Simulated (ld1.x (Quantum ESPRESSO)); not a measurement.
# Pseudopotential generation for P

Phosphorus (P, Z = 15), core [Ne], reference valence 3s2 3p3, valence charge 5. Level asked for: ultrasoft potential, PW91, non-relativistic, made with ld1.x (Quantum ESPRESSO) 7.5.

What the run reported:

```
quantity                      value
 outcome        ended with an error
hardware  1 CPU thread, shared host
```

What went wrong:

The generator stopped with the message “chargeps: negative rho”. In words: the spherical valence density built from the smooth waves and the augmentation charge turned negative at some radius. The 3p radius (0.400 bohr) lies inside the outermost all-electron node (0.641 bohr).

The input:
```
 &input
   title='P', zed=15., rel=0, dft='PW91', iswitch=3,
   config='[Ne] 3s2 3p3 3d-2',
   nld=3, rlderiv=1.95, eminld=-3.0, emaxld=5.0, deld=0.02
 /
 &inputp
   pseudotype=3, tm=.true., lloc=-1, rcloc=0.60,
   nlcc=.false.,
   file_pseudopw='P.UPF', file_wfcaegen='ae.wfc', file_wfcncgen='nc.wfc', file_beta='beta', file_chi='chi', file_wfcusgen='us.wfc'
 /
5
3S  1  0   2.00   0.00  1.40  1.70  0.0
3S  1  0   0.00  -0.35  1.40  1.70  0.0
3P  2  1   3.00   0.00  0.40  0.55  0.0
3P  2  1   0.00   0.50  0.40  0.55  0.0
3D  3  2  -2.00   0.05  1.65  1.80  0.0
 &test
   configts(1)='3s2 3p3'
 /
```

Command:
```bash
ld1.x < P.in > P.out
```

The program's output:
```
     Program LD1 v.7.5

     !!!!!!!!!!!!!!!!!!! WARNING !!!!!!!!!!!!!!!!!!!!!!!
     Message from routine ld1_readin:
     US requires at least two energies per channel 3D
     !!!!!!!!!!!!!!!!!!!!!!!!!!!!!!!!!!!!!!!!!!!!!!!!!!!
     --------------------------- All-electron run ----------------------------

     P

     atomic number is 15.00
     dft =PW91   lsd =0 sic =0 latt =0  beta=0.20 tr2=1.0E-14
     Exchange-correlation= PW91
                           (   1   4   2   2   0   0   0)
     mesh =1147 r(mesh) = 101.18493 a.u. xmin = -7.00 dx = 0.01250
     1 Ry =  13.60569312 eV

     n l     nl                  e(Ry)          e(Ha)          e(eV)
     1 0     1S 1( 2.00)      -152.7801       -76.3901     -2078.6797
     2 0     2S 1( 2.00)       -12.7247        -6.3624      -173.1289
     2 1     2P 1( 6.00)        -9.1645        -4.5822      -124.6891
     3 0     3S 1( 2.00)        -1.0247        -0.5123       -13.9415
     3 1     3P 1( 3.00)        -0.4085        -0.2043        -5.5586

     final scf error:  4.0E-15 reached in  29 iterations

     Etot =    -682.387418 Ry,    -341.193709 Ha,   -9284.353796 eV

     Ekin =     681.412472 Ry,     340.706236 Ha,    9271.088989 eV
     Encl =   -1624.209113 Ry,    -812.104556 Ha,  -22098.490753 eV
     Eh   =     306.562088 Ry,     153.281044 Ha,    4170.989699 eV
     Exc  =     -46.152866 Ry,     -23.076433 Ha,    -627.941732 eV

     normalization and overlap integrals

     s(1S/1S) =  1.000000  <r> =   0.1040  <r2> =    0.0145  r(max) =   0.0684
     s(2S/2S) =  1.000000  <r> =   0.5218  <r2> =    0.3246  r(max) =   0.4187
     s(2P/2P) =  1.000000  <r> =   0.4857  <r2> =    0.2962  r(max) =   0.3559
     s(3S/3S) =  1.000000  <r> =   1.8993  <r2> =    4.2012  r(max) =   1.5753
     s(3P/3P) =  1.000000  <r> =   2.3714  <r2> =    6.7871  r(max) =   1.8302

     ------------------------ End of All-electron run ------------------------

     --------------------- Generating US pseudopotential ---------------------

      Generating local potential from pseudized AE potential:
      Matching radius rcloc =   0.6000

      Local pseudo, rcloc= 0.602 Estimated cut-off energy=    65.52 Ry

      Wfc   3S  rcut= 1.408  Using Troullier-Martins method
      Wfc-us  3S rcutus= 1.719  Estimated cut-off energy=    15.45 Ry

      Wfc   3S  rcut= 1.408  Using Troullier-Martins method
      Wfc-us  3S rcutus= 1.719  Estimated cut-off energy=    16.71 Ry

      Wfc   3P  rcut= 0.403  Using Troullier-Martins method
      Wfc-us  3P rcutus= 0.544  Estimated cut-off energy=   314.03 Ry

      Wfc   3P  rcut= 0.403  Using Troullier-Martins method
      Wfc-us  3P rcutus= 0.544  Estimated cut-off energy=   322.51 Ry

      Wfc   3D  rcut= 1.636  Using Troullier-Martins method
      Wfc-us  3D rcutus= 1.808  Estimated cut-off energy=    32.44 Ry

       Warning: n=2, l=1 expected 0 nodes, found 1
       Setting wfc to zero for this iteration
       (This warning will only be printed once per wavefunction)

       Zero norm: self consistency problem; state:  2 (l=  1, j=0.0)

     ------------------- End of pseudopotential generation -------------------

     --------------------------- All-electron run ----------------------------

     P

     atomic number is 15.00
     dft =PW91   lsd =0 sic =0 latt =0  beta=0.20 tr2=1.0E-14
     Exchange-correlation= PW91
                           (   1   4   2   2   0   0   0)
     mesh =1147 r(mesh) = 101.18493 a.u. xmin = -7.00 dx = 0.01250
     1 Ry =  13.60569312 eV

     n l     nl                  e(Ry)          e(Ha)          e(eV)
     1 0     1S 1( 2.00)      -152.7801       -76.3901     -2078.6797
     2 0     2S 1( 2.00)       -12.7247        -6.3624      -173.1289
     2 1     2P 1( 6.00)        -9.1645        -4.5822      -124.6891
     3 0     3S 1( 2.00)        -1.0247        -0.5123       -13.9415
     3 1     3P 1( 3.00)        -0.4085        -0.2043        -5.5586

     final scf error:  4.0E-15 reached in  29 iterations

     Etot =    -682.387418 Ry,    -341.193709 Ha,   -9284.353796 eV

     Ekin =     681.412472 Ry,     340.706236 Ha,    9271.088989 eV
     Encl =   -1624.209113 Ry,    -812.104556 Ha,  -22098.490753 eV
     Eh   =     306.562088 Ry,     153.281044 Ha,    4170.989699 eV
     Exc  =     -46.152866 Ry,     -23.076433 Ha,    -627.941732 eV

     normalization and overlap integrals

     s(1S/1S) =  1.000000  <r> =   0.1040  <r2> =    0.0145  r(max) =   0.0684
     s(2S/2S) =  1.000000  <r> =   0.5218  <r2> =    0.3246  r(max) =   0.4187
     s(2P/2P) =  1.000000  <r> =   0.4857  <r2> =    0.2962  r(max) =   0.3559
     s(3S/3S) =  1.000000  <r> =   1.8993  <r2> =    4.2012  r(max) =   1.5753
     s(3P/3P) =  1.000000  <r> =   2.3714  <r2> =    6.7871  r(max) =   1.8302

     ------------------------ End of All-electron run ------------------------

     Computing logarithmic derivative in   1.96054
       Zero norm: self consistency problem; state:  2 (l=  1, j=0.0)

 %%%%%%%%%%%%%%%%%%%%%%%%%%%%%%%%%%%%%%%%%%%%%%%%%%%%%%%%%%%%%%%%%%%%%%%%%%%%%%
     Error in routine chargeps (1):
     negative rho
 %%%%%%%%%%%%%%%%%%%%%%%%%%%%%%%%%%%%%%%%%%%%%%%%%%%%%%%%%%%%%%%%%%%%%%%%%%%%%%

     stopping ...
```

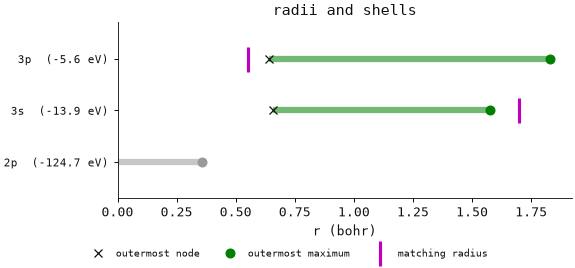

**Figure 1.** Outer shells of the all-electron reference atom: each bar runs from the outermost node (or the nucleus) to the outermost maximum of u(r); the tick is the radius chosen for the pseudo-wave. Shells without a tick have no pseudo-wave of their own. Levels, nodes and maxima are from ld1.x, non-relativistic.

- Radii against the shells: 3s: 1.70 bohr, outside the maximum; 3p: 0.55 bohr, inside the outermost node.

The run behind this lasted 0.26 s of wall time on one thread (processor not recorded).
